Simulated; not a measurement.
# Ca on Ir(111): change of the work function

Aim: the work function of Ir(111) at several coverages of Ca (fcc site), and the dipole that each adsorbate carries.

Calculated with an electronic-structure code; plane-wave DFT, PBE, built-in PAW.

## (1) The starting structure

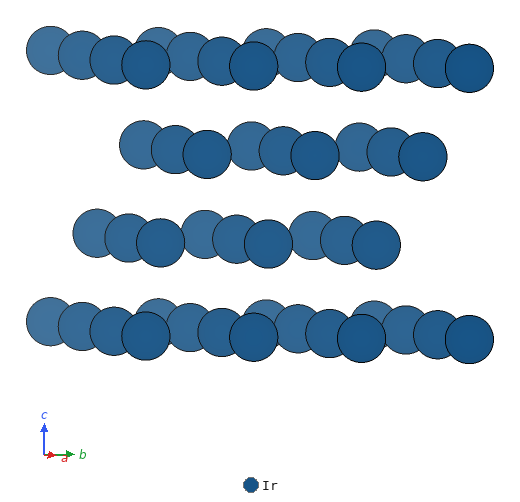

The starting structure, seen from the side, with the c axis up (iridium blue). 3×3×1 cells are drawn. Some periodic images of atoms are drawn too.

The cell holds 4 atoms: 4 Ir. Cell: a = 2.715 Å, b = 2.715 Å, c = 24.651 Å, α = 90.0°, β = 90.0°, γ = 60.0°. Vacuum lies along c.

Coordinates:

```cif
data_structure
_symmetry_space_group_name_H-M 'P 1'
_symmetry_Int_Tables_number 1
_cell_length_a 2.7153
_cell_length_b 2.7153
_cell_length_c 24.6511
_cell_angle_alpha 90.000
_cell_angle_beta 90.000
_cell_angle_gamma 60.000
_cell_volume 157.40
loop_
_atom_site_label
_atom_site_type_symbol
_atom_site_fract_x
_atom_site_fract_y
_atom_site_fract_z
_atom_site_occupancy
Ir1 Ir 0.00000 0.00000 0.36510 1
Ir2 Ir 0.33333 0.33333 0.45503 1
Ir3 Ir 0.66667 0.66667 0.54497 1
Ir4 Ir 0.00000 0.00000 0.63490 1
```

## (2) The clean slab

The bare slab comes first, as the zero from which every change is counted. The two lowest layers are held at bulk places and the upper ones relax. The dipole correction removes the false field that a one-sided slab makes across the periodic vacuum, so each face gets a flat vacuum level of its own.

Contents of input.yaml:

```yaml
crystal:
  lattice:
    - [2.7152900398, 0.0, 0.0]
    - [1.3576450199, 2.3515101531, 0.0]
    - [0.0, 0.0, 24.6510751011]
  atoms:
    - { symbol: Ir, position: [0.0, 0.0, 0.3650956383] }
    - { symbol: Ir, position: [0.3333333333, 0.3333333333, 0.4550318794] }
    - { symbol: Ir, position: [0.6666666667, 0.6666666667, 0.5449681206] }
    - { symbol: Ir, position: [0.0, 0.0, 0.6349043617] }
kpoints:
  mp_grid: { grid: [12, 12, 1] }
hamiltonian:
  xc: pbe
scf:
  occupations: { method: fermi_dirac, width: 0.1 }
  convergence: { dr2_threshold: 1.0e-08 }
efield:
  axis: 3
  dipole_correction: true
  ramp_position: 0.97
  ramp_width: 0.06
relax:
  f_tol: 0.02
  max_steps: 60
  constraints: [{ sites: [0, 1] }]
output:
  write_potential: true
  write_density: true
  volumetric_format: npy
```

Command:

```console
$ dft run input.yaml --threads 4 --pin off --max-ram 16384MiB --backend cpu --events-out ev --progress --plain --runs-dir out
```

Numbers of over 12 decimals in the logs are rounded to 6 here.

The log of the run:

```text
Engine: dft, aarch64-unknown-linux-gnu
Pseudopotentials: kind: paw
Pseudopotential: Ir, paw, valence charge 17, recommended cutoff 420 eV (normal), Ir.paw
Functional definition: PBE
  parameter kappa = 0.804
  parameter beta = 0.066725
  exchange = pbe_x(kappa = kappa, mu = beta*pi^2/3)
  correlation = pbe_c(beta = beta)
Crystal: 4 atoms, lattice volume = 157.398 Å³
Basis set: ecut = 420 eV, 3101 PW (Γ), exchange–correlation on 40×40×360 points (8 copies of the dense FFT grid, shifted against one another)
Bands: 41, of which v1, the nominal top of the filled ones, is band 34 counted from 1 (33 counted from 0)
Symmetry: 6 space group operations
k-points: 19 of 144 (time reversal used)
Non-local potential: Ir, projectors of the file, l = 0: 3, l = 1: 2, l = 2: 2, l = 3: 1
PAW form: soft (Blöchl's): semilocal exchange-correlation on the pseudo side does not see the compensation charge
PAW one-centre angular grid: Ir, 590 points (default); XC on 64 Gauss nodes
Initial density: superposition of atomic densities (neutral atoms: chi_scale 0, normalization atom), corrected by the library's trained network
Initial wavefunctions: pseudopotential atomic-orbital guess
Functional: x = pbe(κ = 0.804, μ = 0.219515), c = pbe(β = 0.066725)
SCF iter   1: F=—  HF=-47739.534662 eV  |F-HF|=—  |Δ(HF+E_count)|=         —  Δρ=6.19e-3  dr2=3.30e-1  ethr=1.77e-3  p=0.000 e·Å  D=9.34e-15 V/Å  ΔV_dip=-0.00 eV  dr2_dipole=3.62e-7  V_vac-E_F(+/−)=5.19/5.19 eV  ⟨swp⟩=7.8  Hψ=3557  notcnv=0  defer=2
efield: sawtooth ramp at fractional position 0.9700 (set: `efield.ramp_position`, or a place that a band, a saddle search or an elastic batch's reference lends), width 0.0600; the density the first Hamiltonian is built on has a dipole p = 0.000 e·Å; the dipole correction subtracts the counter field D = 9.34e-15 V/Å, which shifts the + side's vacuum level by -0.00 eV against the − side's; the planar-averaged density in the ramp window peaks in size at 1.1e-5 e/Å³
preconditioner: auto → LDOS  [metal: Δε(μ)=0.097 eV  Ē_g=6.266 eV  σ=0.100 eV  W_gap=0.23  n_scr=18 (ndim 8)  ℏωp=17.8 eV  f_vac=0.579  D(μ)=3.93/eV (n_scr^D=16)  β→1.0]
SCF iter   2: F=—  HF=-47739.532903 eV  |F-HF|=—  |Δ(HF+E_count)|=   1.76e-3  Δρ=2.42e-3  dr2=2.91e-2  ethr=4.85e-4  p=-0.000 e·Å  D=-4.09e-5 V/Å  ΔV_dip=0.00 eV  dr2_dipole=6.08e-7  V_vac-E_F(+/−)=5.47/5.47 eV  ⟨swp⟩=1.8  Hψ=981  notcnv=0  defer=3
SCF iter   3: F=—  HF=-47739.530415 eV  |F-HF|=—  |Δ(HF+E_count)|=   2.49e-3  Δρ=5.42e-4  dr2=4.60e-4  ethr=4.28e-5  p=-0.000 e·Å  D=-3.23e-6 V/Å  ΔV_dip=0.00 eV  dr2_dipole=1.63e-8  V_vac-E_F(+/−)=5.48/5.48 eV  ⟨swp⟩=1.8  Hψ=1050  notcnv=0  defer=3
SCF iter   4: F=—  HF=-47739.530408 eV  |F-HF|=—  |Δ(HF+E_count)|=   6.62e-6  Δρ=1.07e-4  dr2=1.71e-5  ethr=6.77e-7  p=-0.000 e·Å  D=-2.54e-6 V/Å  ΔV_dip=0.00 eV  dr2_dipole=5.97e-10  V_vac-E_F(+/−)=5.49/5.48 eV  ⟨swp⟩=2.5  Hψ=1492  notcnv=0  defer=3
SCF iter   5: F=—  HF=-47739.530409 eV  |F-HF|=—  |Δ(HF+E_count)|=   4.11e-8  Δρ=3.97e-5  dr2=2.38e-6  ethr=2.51e-8  p=-0.000 e·Å  D=-6.64e-7 V/Å  ΔV_dip=0.00 eV  dr2_dipole=1.81e-10  V_vac-E_F(+/−)=5.49/5.49 eV  ⟨swp⟩=3.4  Hψ=1824  notcnv=0  defer=3
SCF iter   6: F=—  HF=-47739.530404 eV  |F-HF|=—  |Δ(HF+E_count)|=   4.32e-6  Δρ=1.67e-5  dr2=6.18e-7  ethr=3.51e-9  p=-0.000 e·Å  D=-9.94e-7 V/Å  ΔV_dip=0.00 eV  dr2_dipole=8.41e-11  V_vac-E_F(+/−)=5.49/5.49 eV  ⟨swp⟩=2.4  Hψ=1311  notcnv=0  defer=3
SCF iter   7: F=—  HF=-47739.530405 eV  |F-HF|=—  |Δ(HF+E_count)|=   3.13e-7  Δρ=3.98e-6  dr2=5.26e-8  ethr=9.08e-10  p=-0.000 e·Å  D=-2.22e-7 V/Å  ΔV_dip=0.00 eV  dr2_dipole=2.79e-12  V_vac-E_F(+/−)=5.49/5.49 eV  ⟨swp⟩=2.8  Hψ=1526  notcnv=0  defer=3
SCF iter   8: F=-47739.530405 eV  HF=-47739.530405 eV  |F-HF|=7.63e-9  |Δ(HF+E_count)|=   1.76e-8  Δρ=1.09e-6  dr2=3.19e-9  ethr=1.47e-11  p=-0.000 e·Å  D=-3.88e-8 V/Å  ΔV_dip=0.00 eV  dr2_dipole=1.15e-14  V_vac-E_F(+/−)=5.49/5.49 eV  ⟨swp⟩=11.1  Hψ=6015  notcnv=0
SCF 1 converged in 8 iterations: F = -47739.530405 eV  dr2 = 3.19e-9
  greatest PAW one-centre occupation: 1.000 electrons in one spin orbital (limit 2), on the Ir atom at site 1 (counted from 0), in its partial waves of l = 0
relax step   1: F+E_penalty+E_count = -47739.53040454 eV  Δ(F+E_penalty+E_count) = +0.000e0 eV  max|allowed force component| = 1.352e-1 eV/Å  Δτ_max = 0.0000 Å  (8 SCF iters, accepted)
Initial density: handed on by an earlier stage of this run
Initial wavefunctions: those handed on with the density
iter 1 solved again at ethr=1.27e-4 eV; its pass at ethr=3.10e-3 eV (dr2=8.61e-2 eV) is discarded
SCF iter   1: F=—  HF=-47739.531032 eV  |F-HF|=—  |Δ(HF+E_count)|=         —  Δρ=2.46e-3  dr2=7.87e-2  ethr=1.27e-4  p=-0.000 e·Å  D=-3.38e-7 V/Å  ΔV_dip=0.00 eV  dr2_dipole=3.17e-2  V_vac-E_F(+/−)=5.48/5.48 eV  ⟨swp⟩=1.9  Hψ=2300  notcnv=0  defer=5
efield: sawtooth ramp at fractional position 0.9700 (set: `efield.ramp_position`, or a place that a band, a saddle search or an elastic batch's reference lends), width 0.0600; the density the first Hamiltonian is built on has a dipole p = -0.000 e·Å; the dipole correction subtracts the counter field D = -3.38e-7 V/Å, which shifts the + side's vacuum level by +0.00 eV against the − side's; the planar-averaged density in the ramp window peaks in size at 2.8e-6 e/Å³
preconditioner: auto → LDOS  [metal: Δε(μ)=0.080 eV  Ē_g=6.312 eV  σ=0.100 eV  W_gap=0.19  n_scr=18 (ndim 8)  ℏωp=17.8 eV  f_vac=0.582  D(μ)=3.84/eV (n_scr^D=16)  β→1.0]
SCF iter   2: F=—  HF=-47739.530295 eV  |F-HF|=—  |Δ(HF+E_count)|=   7.36e-4  Δρ=1.06e-3  dr2=4.86e-3  ethr=1.16e-4  p=0.002 e·Å  D=2.34e-3 V/Å  ΔV_dip=-0.06 eV  dr2_dipole=1.15e-3  V_vac-E_F(+/−)=5.44/5.50 eV  ⟨swp⟩=2.0  Hψ=965  notcnv=0  defer=5
SCF iter   3: F=—  HF=-47739.529492 eV  |F-HF|=—  |Δ(HF+E_count)|=   8.04e-4  Δρ=4.91e-4  dr2=1.58e-3  ethr=7.15e-6  p=0.000 e·Å  D=5.10e-4 V/Å  ΔV_dip=-0.01 eV  dr2_dipole=1.15e-5  V_vac-E_F(+/−)=5.48/5.49 eV  ⟨swp⟩=3.0  Hψ=1497  notcnv=0  defer=5
SCF iter   4: F=—  HF=-47739.529184 eV  |F-HF|=—  |Δ(HF+E_count)|=   3.08e-4  Δρ=7.79e-5  dr2=1.08e-5  ethr=2.32e-6  p=0.001 e·Å  D=9.35e-4 V/Å  ΔV_dip=-0.02 eV  dr2_dipole=1.05e-6  V_vac-E_F(+/−)=5.47/5.49 eV  ⟨swp⟩=2.2  Hψ=1153  notcnv=0  defer=5
SCF iter   5: F=—  HF=-47739.529177 eV  |F-HF|=—  |Δ(HF+E_count)|=   7.14e-6  Δρ=3.71e-5  dr2=3.99e-6  ethr=1.59e-8  p=0.001 e·Å  D=8.37e-4 V/Å  ΔV_dip=-0.02 eV  dr2_dipole=1.40e-8  V_vac-E_F(+/−)=5.47/5.50 eV  ⟨swp⟩=2.9  Hψ=1583  notcnv=0  defer=5
SCF iter   6: F=—  HF=-47739.529168 eV  |F-HF|=—  |Δ(HF+E_count)|=   8.34e-6  Δρ=9.86e-6  dr2=2.12e-7  ethr=5.87e-9  p=0.001 e·Å  D=7.52e-4 V/Å  ΔV_dip=-0.02 eV  dr2_dipole=6.16e-9  V_vac-E_F(+/−)=5.48/5.49 eV  ⟨swp⟩=2.2  Hψ=1200  notcnv=0  defer=5
SCF iter   7: F=—  HF=-47739.529168 eV  |F-HF|=—  |Δ(HF+E_count)|=   2.30e-7  Δρ=4.00e-6  dr2=3.19e-8  ethr=3.11e-10  p=0.001 e·Å  D=7.21e-4 V/Å  ΔV_dip=-0.02 eV  dr2_dipole=6.66e-9  V_vac-E_F(+/−)=5.48/5.49 eV  ⟨swp⟩=3.1  Hψ=1431  notcnv=0  defer=5
SCF iter   8: F=-47739.529169 eV  HF=-47739.529169 eV  |F-HF|=8.45e-9  |Δ(HF+E_count)|=   8.39e-8  Δρ=1.08e-6  dr2=2.71e-9  ethr=1.47e-11  p=0.001 e·Å  D=7.05e-4 V/Å  ΔV_dip=-0.02 eV  dr2_dipole=3.01e-10  V_vac-E_F(+/−)=5.48/5.49 eV  ⟨swp⟩=11.2  Hψ=5954  notcnv=0
SCF 2 converged in 8 iterations: F = -47739.529169 eV  dr2 = 2.71e-9
  greatest PAW one-centre occupation: 1.000 electrons in one spin orbital (limit 2), on the Ir atom at site 2 (counted from 0), in its partial waves of l = 0
relax step   2: F+E_penalty+E_count = -47739.52916854 eV  Δ(F+E_penalty+E_count) = +1.236e-3 eV  max|allowed force component| = 2.063e-1 eV/Å  Δτ_max = 0.0402 Å  (8 SCF iters, rejected (line search))
SCF iter   1: F=—  HF=-47739.532187 eV  |F-HF|=—  |Δ(HF+E_count)|=         —  Δρ=1.53e-3  dr2=2.86e-2  ethr=4.36e-4  p=0.001 e·Å  D=7.05e-4 V/Å  ΔV_dip=-0.02 eV  dr2_dipole=1.13e-2  V_vac-E_F(+/−)=5.48/5.50 eV  ⟨swp⟩=2.7  Hψ=1390  notcnv=0  defer=5
efield: sawtooth ramp at fractional position 0.9700 (set: `efield.ramp_position`, or a place that a band, a saddle search or an elastic batch's reference lends), width 0.0600; the density the first Hamiltonian is built on has a dipole p = 0.001 e·Å; the dipole correction subtracts the counter field D = 7.05e-4 V/Å, which shifts the + side's vacuum level by -0.02 eV against the − side's; the planar-averaged density in the ramp window peaks in size at 2.3e-6 e/Å³
preconditioner: auto → LDOS  [metal: Δε(μ)=0.082 eV  Ē_g=6.284 eV  σ=0.100 eV  W_gap=0.20  n_scr=18 (ndim 8)  ℏωp=17.8 eV  f_vac=0.581  D(μ)=3.88/eV (n_scr^D=16)  β→1.0]
SCF iter   2: F=—  HF=-47739.531721 eV  |F-HF|=—  |Δ(HF+E_count)|=   4.67e-4  Δρ=6.52e-4  dr2=1.43e-3  ethr=4.20e-5  p=-0.000 e·Å  D=-4.32e-4 V/Å  ΔV_dip=0.01 eV  dr2_dipole=2.25e-4  V_vac-E_F(+/−)=5.50/5.49 eV  ⟨swp⟩=2.1  Hψ=1154  notcnv=0  defer=5
SCF iter   3: F=—  HF=-47739.531476 eV  |F-HF|=—  |Δ(HF+E_count)|=   2.44e-4  Δρ=3.15e-4  dr2=6.21e-4  ethr=2.10e-6  p=0.000 e·Å  D=4.60e-4 V/Å  ΔV_dip=-0.01 eV  dr2_dipole=3.40e-6  V_vac-E_F(+/−)=5.48/5.49 eV  ⟨swp⟩=2.9  Hψ=1511  notcnv=0  defer=5
SCF iter   4: F=—  HF=-47739.531352 eV  |F-HF|=—  |Δ(HF+E_count)|=   1.24e-4  Δρ=4.39e-5  dr2=3.31e-6  ethr=9.13e-7  p=0.000 e·Å  D=1.92e-4 V/Å  ΔV_dip=-0.00 eV  dr2_dipole=7.79e-8  V_vac-E_F(+/−)=5.49/5.49 eV  ⟨swp⟩=2.1  Hψ=1153  notcnv=0  defer=5
SCF iter   5: F=—  HF=-47739.531341 eV  |F-HF|=—  |Δ(HF+E_count)|=   1.07e-5  Δρ=2.02e-5  dr2=1.03e-6  ethr=4.87e-9  p=0.000 e·Å  D=2.40e-4 V/Å  ΔV_dip=-0.01 eV  dr2_dipole=6.27e-9  V_vac-E_F(+/−)=5.49/5.49 eV  ⟨swp⟩=3.1  Hψ=1636  notcnv=0  defer=5
SCF iter   6: F=—  HF=-47739.531341 eV  |F-HF|=—  |Δ(HF+E_count)|=   3.79e-7  Δρ=8.03e-6  dr2=1.31e-7  ethr=1.52e-9  p=0.000 e·Å  D=2.78e-4 V/Å  ΔV_dip=-0.01 eV  dr2_dipole=2.79e-9  V_vac-E_F(+/−)=5.49/5.49 eV  ⟨swp⟩=2.2  Hψ=1171  notcnv=0  defer=5
SCF iter   7: F=—  HF=-47739.531342 eV  |F-HF|=—  |Δ(HF+E_count)|=   1.54e-7  Δρ=2.33e-6  dr2=1.11e-8  ethr=1.93e-10  p=0.000 e·Å  D=2.91e-4 V/Å  ΔV_dip=-0.01 eV  dr2_dipole=3.45e-9  V_vac-E_F(+/−)=5.49/5.49 eV  ⟨swp⟩=2.3  Hψ=1199  notcnv=0  defer=5
SCF iter   8: F=-47739.531342 eV  HF=-47739.531342 eV  |F-HF|=4.76e-9  |Δ(HF+E_count)|=   3.00e-8  Δρ=5.88e-7  dr2=7.07e-10  ethr=1.47e-11  p=0.000 e·Å  D=2.99e-4 V/Å  ΔV_dip=-0.01 eV  dr2_dipole=3.66e-11  V_vac-E_F(+/−)=5.49/5.49 eV  ⟨swp⟩=10.5  Hψ=5643  notcnv=0
SCF 3 converged in 8 iterations: F = -47739.531342 eV  dr2 = 7.07e-10
relax step   3: F+E_penalty+E_count = -47739.53134163 eV  Δ(F+E_penalty+E_count) = -9.371e-4 eV  max|allowed force component| = 2.789e-3 eV/Å  Δτ_max = 0.0158 Å  (8 SCF iters, accepted)
NSCF: frozen V_eff on 19 k-points
the band table was solved once a step of the walk had ended and its energy, with any forces and stress, was formed, with the checks that follow a solve (3881 applications of the Hamiltonian). They found nothing against the state; the energy, forces and stress were not computed again (output.eigenvalues in the input reference)
WARN: The output density's exchange-correlation potential varies sharply where the density is thin. Do not read a vacuum level from v_tot or v_xc, or from such a field of the output density. On a cell that repeats whose density bears no net charge and no dipole along the vacuum's axis use v_es (v_loc + v_h of the components); under efield.dipole_correction with no amplitude use v_es + v_field, which holds any externa [...]
SCF converged after 8 iterations
Free energy (F): -47739.531342 eV
Harris-Foulkes:  -47739.531342 eV  (|F-HF|=4.76e-9)
Internal energy: -47739.398849 eV  (E = F + TS)
E sigma→0 (E₀):  -47739.465095 eV
Entropy (-TS):   -0.132493 eV (-33.123 meV/atom)
Fermi energy:    5.735751 eV
Dipole field:    D = 0.000308 V/Å  (p = 0.000268 e·Å, saw-weighted, corrected)
Work function:   Φ+ = 5.4864 eV   Φ− = 5.4940 eV
Levels:          The Fermi level and band energies are counted from a zero that moves with the ramp; work functions are not
--- Per-component energies (eV) ---
  E_band       = -1671.576538
  E_kinetic    = 2486.113090
  E_local      = -117421.112916  (includes V_loc(G=0)·N_el)
  E_nonlocal   = 291.629511
  E_hartree    = 57547.560114
  E_xc         = -1068.589999
  E_vxc        = -1195.849487  (∫ρ·V_xc dr)
  E_paw        = -36893.549534  (= ΣΔE_a)
  E_vpaw       = -927.471881  (= ΣTr[D̂ρ^β])
  E_aug_tail   = 0.000219  (compensation charges beyond the density's cutoff)
  E_efield     = 0.000000  (sawtooth field / dipole correction)
  E_vefield    = 0.000096  (∫n·V_field dr)
  E_ewald      = 47318.550667
  E_smearing   = -0.132493  (= −TS)
  E_closure    = -0.000000  (closes the sum)
  Σ components = -47739.531342   (vs F -47739.531342, Δ=0.00e0)
--- Forces (eV/Å), atoms counted from 1 ---
  atom   1  Ir     0.00000000    -0.00000000     0.12831674
  atom   2  Ir    -0.00000000    -0.00000000    -0.13090793
  atom   3  Ir     0.00000000     0.00000000    -0.00020093
  atom   4  Ir    -0.00000000     0.00000000     0.00278891
  max |Σ_I F_I| component: 3.21e-6 eV/Å
--- Band table (eV; the first three rows and the last of 19) ---
  k-point 0: bands = [... 30 lower, 2.8245, 4.5654, 4.5654, 4.9154, 4.9154, 5.0203, 5.8533, 5.8533, ... 3 higher]
  k-point 1: bands = [... 30 lower, 3.0292, 4.3234, 4.3914, 4.3950, 4.8764, 4.9658, 5.3069, 5.8533, ... 3 higher]
  k-point 2: bands = [... 30 lower, 3.6025, 3.6292, 3.8672, 4.2957, 4.5009, 4.9807, 5.8191, 5.8473, ... 3 higher]
  k-point 18: bands = [... 30 lower, 4.4076, 4.4245, 5.5716, 6.0441, 6.1830, 6.1849, 11.3203, 11.4245, ... 3 higher]
--- Relaxed structure (3 steps of the walk, 2 accepted, 0 SCFs on fresh bases) ---
  F+E_penalty+E_count = -47739.53134163 eV   max|allowed force component| = 2.789e-3 eV/Å
  atoms:
    - { symbol: Ir, position: [0.0, 0.0, 0.365096] }
    - { symbol: Ir, position: [0.333333, 0.333333, 0.4550318794] }
    - { symbol: Ir, position: [0.666667, 0.666667, 0.544863] }
    - { symbol: Ir, position: [-7.456012734791833e-19, 0, 0.634264] }
```

Wall time 10 s (4 threads of Arm Neoverse V1, shared host); peak memory 0.47 GiB.

The steps of the relaxation:

| step | energy less that of the first step (eV) | largest force component (eV/Å) |
| --- | --- | --- |
| 1 | 0.0000 | 0.1352 |
| 2 | 0.0012 | 0.2063 |
| 3 | -0.0009 | 0.0028 |

Relaxation step 2 was tried and not accepted.

Forces are held to the 6 operations that the run works with; a distortion that breaks them can't arise in this run.

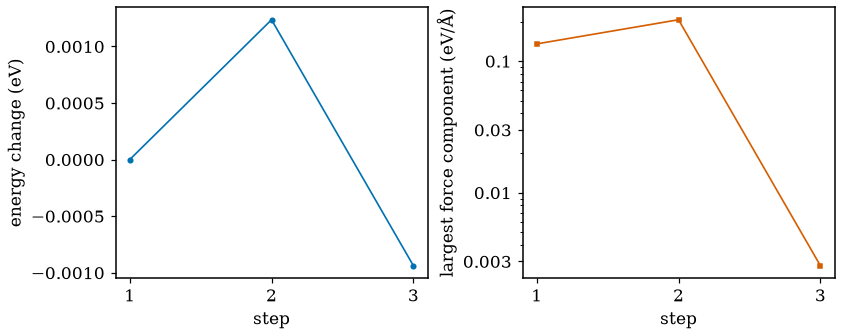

Energy and largest force along the relaxation.

The atoms that moved most (Å):

| atom | dx | dy | dz | length |
| --- | --- | --- | --- | --- |
| Ir4 | 0.000 | 0.000 | -0.016 | 0.016 |

The relaxed structure:

```cif
data_structure
_symmetry_space_group_name_H-M 'P 1'
_symmetry_Int_Tables_number 1
_cell_length_a 2.7153
_cell_length_b 2.7153
_cell_length_c 24.6511
_cell_angle_alpha 90.000
_cell_angle_beta 90.000
_cell_angle_gamma 60.000
_cell_volume 157.40
loop_
_atom_site_label
_atom_site_type_symbol
_atom_site_fract_x
_atom_site_fract_y
_atom_site_fract_z
_atom_site_occupancy
Ir1 Ir 0.00000 0.00000 0.36510 1
Ir2 Ir 0.33333 0.33333 0.45503 1
Ir3 Ir 0.66667 0.66667 0.54486 1
Ir4 Ir 0.00000 0.00000 0.63426 1
```

Numbers from this step:

| Quantity | Value |
| --- | --- |
| energy at zero smearing | -47739.4651 eV |
| work function, upper face | 5.486 eV |
| dipole along the normal | 2.68e-4 e·Å |

Running mean over 2.217 Å of the planar mean; the ramp of the sawtooth is left out. Electron's electrostatic potential energy less the Fermi level against z:

| z (Å) | electron's electrostatic potential energy less the Fermi level (eV) |
| --- | --- |
| 4 | 5.49 |
| 5 | 5.49 |
| 6 | 5.42 |
| 7 | 4.28 |
| 8 | -5.49 |
| 9 | -12.7 |
| 10 | -13.3 |
| 11 | -13.5 |
| 12 | -13.6 |
| 13 | -13.6 |
| 14 | -13.6 |
| 15 | -13.3 |
| 16 | -11.7 |
| 17 | -0.753 |
| 18 | 5.04 |
| 19 | 5.46 |
| 20 | 5.48 |
| 21 | 5.49 |

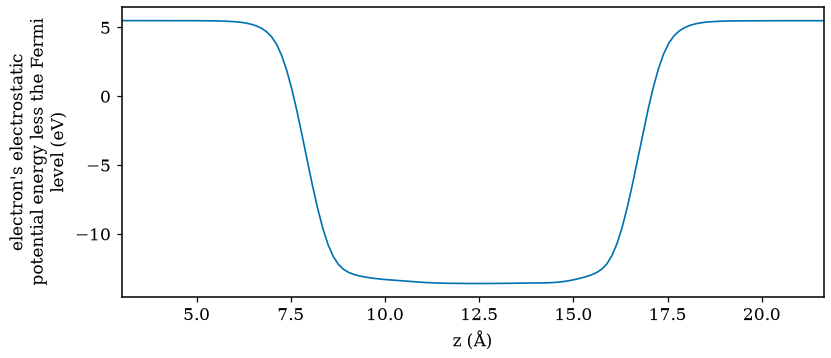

Electron's electrostatic potential energy less the Fermi level against z.

The relaxation took 3 steps and lowered the energy by 9.4e-4 eV; the largest force on the free atoms ends at 0.0028 eV/Å.

The work function of the upper face is 5.49 eV.

(Part 1 of 3 ends here.)

[Logs are printed without paths, hosts, clocks, repeated set-up lines and the standing remarks that a program may print on its own settings, such as how far it seeks lower states.]

[Hosts, paths, dates, database ids (printed as entryN), source tags and the programs' standing remarks are cut or masked in the printed files.]

[Maps of the electrostatic potential energy from the program leave out the sawtooth potential of an applied field or a dipole correction, so their vacuum need not be flat; planar profiles and work functions include it.]
